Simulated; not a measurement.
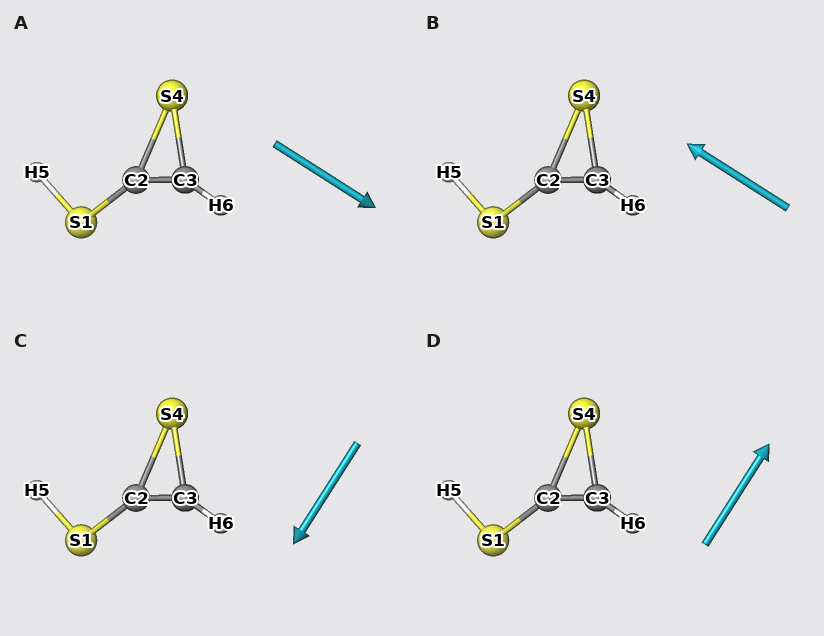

The same molecule four times, each with an arrow. The geometry was computed by an optimisation with PBE-D4/def2-SVP. No frequency run is at hand to confirm it as a minimum. Method: RKS PBE-D4/def2-SVP.

Which arrow points along the dipole moment, from the negative to the positive end?

C. The dipole moment is 1.52 D; it points from the side of S4 to the side of S1 (the outermost atoms at the two ends).

A run of the calculation behind this (6 atoms in its input) took 22 s on 2 threads of Intel Xeon Platinum 8259CL. The host was shared, and the program was a development build.
